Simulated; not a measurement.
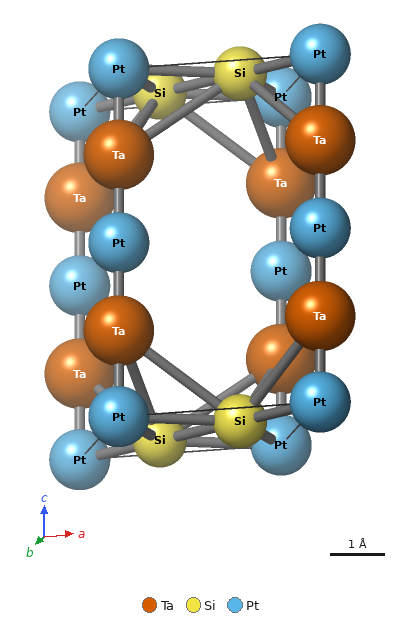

Figure 1. The starting structure (ball-and-stick view of the cell of the calculation, seen at an oblique angle). An atom can appear more than once, as a periodic image. Near neighbours in the periodic cell (some may lie outside the picture): Ta has 2 Pt at 1.65 to 1.69 Å and 6 Si at 2.84 Å; Si has 3 Pt at 2.32 Å, 3 Si at 2.32 Å and 6 Ta at 2.84 Å; Pt has 6 Si at 2.32 Å and 2 Ta at 1.65 Å; Pt has 2 Ta at 1.69 Å.

# Geometry relaxation, with input and output: TaPtSi (part 1 of 3)

The run: geometry relaxation of TaPtSi (P6/mmm, 6 atoms in the cell). Method and program: DFT PBE, scalar-relativistic, plane waves, PAW, no spin polarisation.

The structure was made by a generator, so it may or may not be a known phase.

The input:
```yaml
crystal:
  lattice:
    - [4.01103631, 0.0, 0.0]
    - [-2.00551816, 3.47365934, 0.0]
    - [0.0, 0.0, 6.6732207]
  atoms:
    - { symbol: Ta, position: [0.0, 0.0, 0.75265311] }
    - { symbol: Ta, position: [0.0, 0.0, 0.24734689] }
    - { symbol: Si, position: [0.33333333, 0.66666667, 0.0] }
    - { symbol: Si, position: [0.66666667, 0.33333333, 0.0] }
    - { symbol: Pt, position: [0.0, 0.0, 0.0] }
    - { symbol: Pt, position: [0.0, 0.0, 0.5] }
basis:
  ecutwfc: 420
kpoints:
  mp_grid: { grid: [6, 6, 4] }
hamiltonian:
  xc: pbe
scf:
  occupations: { method: gaussian, width: 0.1 }
  lower_state_search: "off"
output:
  forces: true
  stress: true
  eigenvalues: true
relax:
  adjacent_minimum: "off"
  f_tol: 0.04
  max_steps: 70
  cell: { stress_tol: 0.4 }
```

Launched with:
```bash
dft run input.yaml --threads 1 --pin off --max-ram 2560MiB --backend cpu --events-out ev --progress --plain --runs-dir out
```

Log:
```
Engine: dft, aarch64-unknown-linux-gnu
Pseudopotentials: kind: paw
Pseudopotential: Ta, paw, valence charge 13, recommended cutoff 420 eV (normal), Ta.paw
Pseudopotential: Si, paw, valence charge 4, recommended cutoff 420 eV (normal), Si.paw
Pseudopotential: Pt, paw, valence charge 18, recommended cutoff 420 eV (normal), Pt.paw
Functional definition: PBE
  parameter kappa = 0.804
  parameter beta = 0.06672455060314922
  exchange = pbe_x(kappa = kappa, mu = beta*pi^2/3)
  correlation = pbe_c(beta = beta)
Crystal: 6 atoms, lattice volume = 92.978 Å³
Basis set: ecut = 420 eV, 1799 PW (Γ), exchange–correlation on 54×54×90 points (8 copies of the dense FFT grid, shifted against one another)
Bands: 42, of which v1, the nominal top of the filled ones, is band 35 counted from 1 (34 counted from 0)
Symmetry: 24 space group operations
Space group: P6/mmm (ITA 191), of the structure as read, at distance tolerance 4.5e-5 Å
k-points: 21 of 144
Non-local potential: Ta, projectors of the file, l = 0: 3, l = 1: 2, l = 2: 2, l = 3: 1
Non-local potential: Si, projectors of the file, l = 0: 2, l = 1: 2, l = 2: 2
Non-local potential: Pt, projectors of the file, l = 0: 3, l = 1: 2, l = 2: 2, l = 3: 1
PAW form: soft (Blöchl's): semilocal exchange-correlation on the pseudo side does not see the compensation charge
PAW one-centre angular grid: Ta, 590 points (default); XC on 64 Gauss nodes
PAW one-centre angular grid: Si, 110 points (default); XC on 64 Gauss nodes
PAW one-centre angular grid: Pt, 590 points (default); XC on 64 Gauss nodes
Initial density: superposition of atomic densities (neutral atoms: chi_scale 0, normalization atom), corrected by the library's trained network
Initial wavefunctions: pseudopotential atomic-orbital guess
Functional: x = pbe(κ = 0.804, μ = 0.2195149727645171), c = pbe(β = 0.06672455060314922)
SCF iter   1: F=—  HF=-46104.099386 eV  |F-HF|=—  |Δ(HF+E_count)|=         —  Δρ=5.25e-2  dr2=2.16e0  ethr=1.77e-3  ⟨swp⟩=7.7  Hψ=4275  notcnv=0
preconditioner: auto → LDOS  [insulator: Δε(μ)=0.129 eV  Ē_g=9.732 eV  σ=0.100 eV  W_gap=0.54  n_scr=22 (ndim 8)  ℏωp=23.7 eV  f_vac=0.018  D(μ)=3.98/eV (n_scr^D=34)  ε∞_Penn≈7.0  β→1.0]
SCF iter   2: F=—  HF=-46103.579595 eV  |F-HF|=—  |Δ(HF+E_count)|=   5.20e-1  Δρ=2.13e-2  dr2=3.44e-1  ethr=1.77e-3  ⟨swp⟩=3.1  Hψ=2002  notcnv=0  defer=33
preconditioner: auto → Kerker (q_TF=auto, 2.602 Å⁻¹)  [metal: Δε(μ)=0.025 eV  Ē_g=9.528 eV  σ=0.100 eV  W_gap=0.14  n_scr=22 (ndim 8)  ℏωp=23.7 eV  f_vac=0.007  D(μ)=4.95/eV (n_scr^D=36)  β→0.5]
SCF iter   3: F=—  HF=-46103.461095 eV  |F-HF|=—  |Δ(HF+E_count)|=   1.19e-1  Δρ=5.99e-3  dr2=2.57e-2  ethr=4.91e-4  ⟨swp⟩=2.1  Hψ=1533  notcnv=0  defer=33
SCF iter   4: F=—  HF=-46103.460669 eV  |F-HF|=—  |Δ(HF+E_count)|=   4.26e-4  Δρ=1.44e-3  dr2=2.84e-3  ethr=3.67e-5  ⟨swp⟩=2.0  Hψ=1501  notcnv=0  defer=33
SCF iter   5: F=—  HF=-46103.460671 eV  |F-HF|=—  |Δ(HF+E_count)|=   2.43e-6  Δρ=4.51e-4  dr2=2.88e-4  ethr=4.06e-6  ⟨swp⟩=2.2  Hψ=1205  notcnv=0  defer=33
SCF iter   6: F=—  HF=-46103.460696 eV  |F-HF|=—  |Δ(HF+E_count)|=   2.44e-5  Δρ=1.87e-4  dr2=6.82e-5  ethr=4.12e-7  ⟨swp⟩=2.1  Hψ=1287  notcnv=0  defer=33
SCF iter   7: F=—  HF=-46103.460877 eV  |F-HF|=—  |Δ(HF+E_count)|=   1.81e-4  Δρ=4.84e-5  dr2=1.99e-6  ethr=9.74e-8  ⟨swp⟩=2.0  Hψ=1233  notcnv=0  defer=33
SCF iter   8: F=—  HF=-46103.460878 eV  |F-HF|=—  |Δ(HF+E_count)|=   1.11e-6  Δρ=1.25e-5  dr2=1.94e-7  ethr=2.84e-9  ⟨swp⟩=2.0  Hψ=1253  notcnv=0  defer=33
SCF iter   9: F=-46103.460878 eV  HF=-46103.460878 eV  |F-HF|=2.58e-9  |Δ(HF+E_count)|=   9.98e-8  Δρ=3.36e-6  dr2=1.20e-8  ethr=1.43e-10  ⟨swp⟩=12.2  Hψ=3918  notcnv=0
SCF 1 converged in 9 iterations: F = -46103.460878 eV  dr2 = 1.20e-8
  greatest PAW one-centre occupation: 1.008 electrons in one spin orbital (limit 2), on the Pt atom at site 4 (counted from 0), in its partial waves of l = 1
relax step   1: F+E_penalty+E_count = -46103.46087806 eV  Δ(F+E_penalty+E_count) = +0.000e0 eV  max|allowed force component| = 1.508e1 eV/Å  Δτ_max = 0.0000 Å  P = +332.067 GPa  Ω = 92.978 Å³  (9 SCF iters, dr2 threshold 1.00e-7 eV, accepted)
Crystal: 6 atoms, lattice volume = 98.153 Å³
Basis set: ecut = 420 eV, 1931 PW (Γ), exchange–correlation on 54×54×90 points (8 copies of the dense FFT grid, shifted against one another)
Initial density: handed on by an earlier stage of this run
Initial wavefunctions: those handed on with the density
iter 1 solved again at ethr=1.44e-3 eV; its pass at ethr=3.10e-3 eV (dr2=1.01e0 eV) is discarded
SCF iter   1: F=—  HF=-46125.274345 eV  |F-HF|=—  |Δ(HF+E_count)|=         —  Δρ=1.86e-2  dr2=1.01e0  ethr=1.44e-3  ⟨swp⟩=1.0  Hψ=4744  notcnv=0
preconditioner: auto → Kerker (q_TF=auto, 2.579 Å⁻¹)  [metal: Δε(μ)=0.046 eV  Ē_g=8.947 eV  σ=0.100 eV  W_gap=0.25  n_scr=34 (ndim 8)  ℏωp=23.1 eV  f_vac=0.003  D(μ)=4.14/eV (n_scr^D=36)]
SCF iter   2: F=—  HF=-46125.146030 eV  |F-HF|=—  |Δ(HF+E_count)|=   1.28e-1  Δρ=9.61e-3  dr2=3.45e-1  ethr=1.44e-3  ⟨swp⟩=2.0  Hψ=1025  notcnv=0
SCF iter   3: F=—  HF=-46125.087542 eV  |F-HF|=—  |Δ(HF+E_count)|=   5.85e-2  Δρ=2.42e-3  dr2=4.02e-2  ethr=4.93e-4  ⟨swp⟩=2.0  Hψ=1135  notcnv=0  defer=17
SCF iter   4: F=—  HF=-46125.081702 eV  |F-HF|=—  |Δ(HF+E_count)|=   5.84e-3  Δρ=1.26e-3  dr2=3.78e-3  ethr=5.74e-5  ⟨swp⟩=2.0  Hψ=1082  notcnv=0  defer=17
SCF iter   5: F=—  HF=-46125.081256 eV  |F-HF|=—  |Δ(HF+E_count)|=   4.47e-4  Δρ=5.66e-4  dr2=6.93e-4  ethr=5.40e-6  ⟨swp⟩=2.0  Hψ=1167  notcnv=0  defer=17
SCF iter   6: F=—  HF=-46125.081294 eV  |F-HF|=—  |Δ(HF+E_count)|=   3.87e-5  Δρ=1.55e-4  dr2=2.36e-5  ethr=9.89e-7  ⟨swp⟩=2.0  Hψ=1187  notcnv=0  defer=17
SCF iter   7: F=—  HF=-46125.081325 eV  |F-HF|=—  |Δ(HF+E_count)|=   3.05e-5  Δρ=5.98e-5  dr2=6.31e-6  ethr=3.37e-8  ⟨swp⟩=2.0  Hψ=1434  notcnv=0  defer=19
SCF iter   8: F=—  HF=-46125.081326 eV  |F-HF|=—  |Δ(HF+E_count)|=   1.63e-6  Δρ=2.25e-5  dr2=8.21e-7  ethr=9.01e-9  ⟨swp⟩=2.0  Hψ=1215  notcnv=0  defer=20
SCF iter   9: F=-46125.081326 eV  HF=-46125.081326 eV  |F-HF|=1.53e-8  |Δ(HF+E_count)|=   5.48e-8  Δρ=5.35e-6  dr2=2.51e-8  ethr=8.57e-10  ⟨swp⟩=11.3  Hψ=3830  notcnv=0
SCF 2 converged in 9 iterations: F = -46125.081326 eV  dr2 = 2.51e-8
[... from here on the iterations of each SCF are left out, up to the last one ...]
relax step   2: F+E_penalty+E_count = -46125.08132645 eV  Δ(F+E_penalty+E_count) = -2.162e1 eV  max|allowed force component| = 1.315e0 eV/Å  Δτ_max = 0.0234 Å  P = +238.557 GPa  Ω = 98.153 Å³  energy of the carried Pulay correction = -7.842e-3 eV  (9 SCF iters, dr2 threshold 6.00e-7 eV, accepted)
Crystal: 6 atoms, lattice volume = 103.663 Å³
Basis set: ecut = 420 eV, 2017 PW (Γ), exchange–correlation on 54×54×90 points (8 copies of the dense FFT grid, shifted against one another)
preconditioner: auto → Kerker (q_TF=auto, 2.555 Å⁻¹)  [metal: Δε(μ)=0.023 eV  Ē_g=8.373 eV  σ=0.100 eV  W_gap=0.13  n_scr=34 (ndim 8)  ℏωp=22.5 eV  f_vac=0.003  D(μ)=5.01/eV (n_scr^D=36)]
SCF 3 converged in 8 iterations: F = -46140.051921 eV  dr2 = 1.53e-7
relax step   3: F+E_penalty+E_count = -46140.05192113 eV  Δ(F+E_penalty+E_count) = -1.497e1 eV  max|allowed force component| = 1.704e0 eV/Å  Δτ_max = 0.0022 Å  P = +170.253 GPa  Ω = 103.663 Å³  energy of the carried Pulay correction = -1.574e-2 eV  (8 SCF iters, dr2 threshold 6.00e-7 eV, accepted)
Crystal: 6 atoms, lattice volume = 109.549 Å³
Basis set: ecut = 420 eV, 2173 PW (Γ), exchange–correlation on 54×54×90 points (8 copies of the dense FFT grid, shifted against one another)
preconditioner: auto → Kerker (q_TF=auto, 2.532 Å⁻¹)  [metal: Δε(μ)=0.032 eV  Ē_g=7.813 eV  σ=0.100 eV  W_gap=0.18  n_scr=36 (ndim 8)  ℏωp=21.9 eV  f_vac=0.004  D(μ)=5.31/eV (n_scr^D=36)]
SCF 4 converged in 7 iterations: F = -46150.889145 eV  dr2 = 3.34e-7
relax step   4: F+E_penalty+E_count = -46150.88914547 eV  Δ(F+E_penalty+E_count) = -1.084e1 eV  max|allowed force component| = 1.299e0 eV/Å  Δτ_max = 0.0050 Å  P = +121.481 GPa  Ω = 109.549 Å³  energy of the carried Pulay correction = -2.370e-2 eV  (7 SCF iters, dr2 threshold 6.00e-7 eV, accepted)
Crystal: 6 atoms, lattice volume = 121.012 Å³
Basis set: ecut = 420 eV, 2313 PW (Γ), exchange–correlation on 54×54×90 points (8 copies of the dense FFT grid, shifted against one another)
preconditioner: auto → LDOS  [metal: Δε(μ)=0.006 eV  Ē_g=7.132 eV  σ=0.100 eV  W_gap=0.04  n_scr=36 (ndim 8)  ℏωp=20.8 eV  f_vac=0.012  D(μ)=4.81/eV (n_scr^D=36)  β→1.0]
preconditioner: auto → Kerker (q_TF=auto, 2.490 Å⁻¹)  [metal: Δε(μ)=0.034 eV  Ē_g=6.996 eV  σ=0.100 eV  W_gap=0.19  n_scr=36 (ndim 8)  ℏωp=20.8 eV  f_vac=0.005  D(μ)=5.42/eV (n_scr^D=36)  β→0.5]
SCF 5 converged in 7 iterations: F = -46159.310902 eV  dr2 = 3.20e-7
relax step   5: F+E_penalty+E_count = -46159.31090173 eV  Δ(F+E_penalty+E_count) = -8.422e0 eV  max|allowed force component| = 1.141e0 eV/Å  Δτ_max = 0.0027 Å  P = +73.998 GPa  Ω = 121.012 Å³  energy of the carried Pulay correction = -3.797e-2 eV  (7 SCF iters, dr2 threshold 6.00e-7 eV, accepted)
Crystal: 6 atoms, lattice volume = 127.612 Å³
Basis set: ecut = 420 eV, 2469 PW (Γ), exchange–correlation on 54×54×90 points (8 copies of the dense FFT grid, shifted against one another)
preconditioner: auto → LDOS  [metal: Δε(μ)=0.008 eV  Ē_g=6.608 eV  σ=0.100 eV  W_gap=0.04  n_scr=36 (ndim 8)  ℏωp=20.3 eV  f_vac=0.013  D(μ)=6.03/eV (n_scr^D=48)  β→1.0]
preconditioner: auto → Kerker (q_TF=auto, 2.468 Å⁻¹)  [metal: Δε(μ)=0.056 eV  Ē_g=6.546 eV  σ=0.100 eV  W_gap=0.30  n_scr=36 (ndim 8)  ℏωp=20.3 eV  f_vac=0.010  D(μ)=5.98/eV (n_scr^D=48)  β→0.5]
SCF 6 converged in 7 iterations: F = -46164.297415 eV  dr2 = 2.72e-7
relax step   6: F+E_penalty+E_count = -46164.29741521 eV  Δ(F+E_penalty+E_count) = -4.987e0 eV  max|allowed force component| = 1.157e0 eV/Å  Δτ_max = 0.0050 Å  P = +47.859 GPa  Ω = 127.612 Å³  energy of the carried Pulay correction = -4.553e-2 eV  (7 SCF iters, dr2 threshold 6.00e-7 eV, accepted)
Crystal: 6 atoms, lattice volume = 134.508 Å³
Basis set: ecut = 420 eV, 2627 PW (Γ), exchange–correlation on 54×54×90 points (8 copies of the dense FFT grid, shifted against one another)
preconditioner: auto → LDOS  [metal: Δε(μ)=0.013 eV  Ē_g=6.171 eV  σ=0.100 eV  W_gap=0.07  n_scr=36 (ndim 8)  ℏωp=19.7 eV  f_vac=0.015  D(μ)=6.19/eV (n_scr^D=48)  β→1.0]
SCF 7 converged in 7 iterations: F = -46167.600542 eV  dr2 = 9.49e-8
relax step   7: F+E_penalty+E_count = -46167.60054174 eV  Δ(F+E_penalty+E_count) = -3.303e0 eV  max|allowed force component| = 4.118e-1 eV/Å  Δτ_max = 0.0107 Å  P = +28.399 GPa  Ω = 134.508 Å³  energy of the carried Pulay correction = -5.297e-2 eV  (7 SCF iters, dr2 threshold 6.00e-7 eV, accepted)
Crystal: 6 atoms, lattice volume = 140.517 Å³
Basis set: ecut = 420 eV, 2771 PW (Γ), exchange–correlation on 54×54×90 points (8 copies of the dense FFT grid, shifted against one another)
preconditioner: auto → LDOS  [metal: Δε(μ)=0.017 eV  Ē_g=5.803 eV  σ=0.100 eV  W_gap=0.10  n_scr=36 (ndim 8)  ℏωp=19.3 eV  f_vac=0.013  D(μ)=8.13/eV (n_scr^D=68)  β→1.0]
SCF 8 converged in 7 iterations: F = -46169.361441 eV  dr2 = 5.43e-8
relax step   8: F+E_penalty+E_count = -46169.36144110 eV  Δ(F+E_penalty+E_count) = -1.761e0 eV  max|allowed force component| = 1.115e-1 eV/Å  Δτ_max = 0.0089 Å  P = +12.984 GPa  Ω = 140.517 Å³  energy of the carried Pulay correction = -5.910e-2 eV  (7 SCF iters, dr2 threshold 6.00e-7 eV, accepted)
Crystal: 6 atoms, lattice volume = 145.405 Å³
Basis set: ecut = 420 eV, 2797 PW (Γ), exchange–correlation on 54×54×90 points (8 copies of the dense FFT grid, shifted against one another)
preconditioner: auto → LDOS  [metal: Δε(μ)=0.003 eV  Ē_g=5.518 eV  σ=0.100 eV  W_gap=0.02  n_scr=36 (ndim 8)  ℏωp=19.0 eV  f_vac=0.013  D(μ)=10.57/eV (n_scr^D=124)  β→1.0]
SCF 9 converged in 6 iterations: F = -46169.951477 eV  dr2 = 5.68e-7
relax step   9: F+E_penalty+E_count = -46169.95147685 eV  Δ(F+E_penalty+E_count) = -5.900e-1 eV  max|allowed force component| = 6.015e-3 eV/Å  Δτ_max = 0.0073 Å  P = +1.839 GPa  Ω = 145.405 Å³  energy of the carried Pulay correction = -6.387e-2 eV  (6 SCF iters, dr2 threshold 6.00e-7 eV, accepted)
Crystal: 6 atoms, lattice volume = 145.596 Å³
Basis set: ecut = 420 eV, 2821 PW (Γ), exchange–correlation on 54×54×90 points (8 copies of the dense FFT grid, shifted against one another)
preconditioner: auto → Kerker (q_TF=auto, 2.415 Å⁻¹)  [metal: Δε(μ)=0.005 eV  Ē_g=5.424 eV  σ=0.100 eV  W_gap=0.03  n_scr=36 (ndim 8)  ℏωp=19.0 eV  f_vac=0.010  D(μ)=11.01/eV (n_scr^D=136)]
SCF 10 converged in 6 iterations: F = -46169.988174 eV  dr2 = 3.60e-7
relax step  10: F+E_penalty+E_count = -46169.98817370 eV  Δ(F+E_penalty+E_count) = -3.670e-2 eV  max|allowed force component| = 3.762e-3 eV/Å  Δτ_max = 0.0021 Å  P = -0.285 GPa  Ω = 145.596 Å³  energy of the carried Pulay correction = -6.405e-2 eV  (6 SCF iters, dr2 threshold 6.00e-7 eV, accepted)
Crystal: 6 atoms, lattice volume = 144.321 Å³
Basis set: ecut = 420 eV, 2773 PW (Γ), exchange–correlation on 54×54×90 points (8 copies of the dense FFT grid, shifted against one another)
preconditioner: auto → Kerker (q_TF=auto, 2.418 Å⁻¹)  [metal: Δε(μ)=0.008 eV  Ē_g=5.434 eV  σ=0.100 eV  W_gap=0.05  n_scr=36 (ndim 8)  ℏωp=19.1 eV  f_vac=0.007  D(μ)=10.87/eV (n_scr^D=136)]
SCF 11 converged in 6 iterations: F = -46169.997257 eV  dr2 = 2.11e-7
```

Run time: the PBE cell relaxation behind this (6 atoms in its input) needed 97 s of wall time on one thread of Arm Neoverse V2, with a peak memory of 0.45 GiB. The host was shared, and the program was a development build.
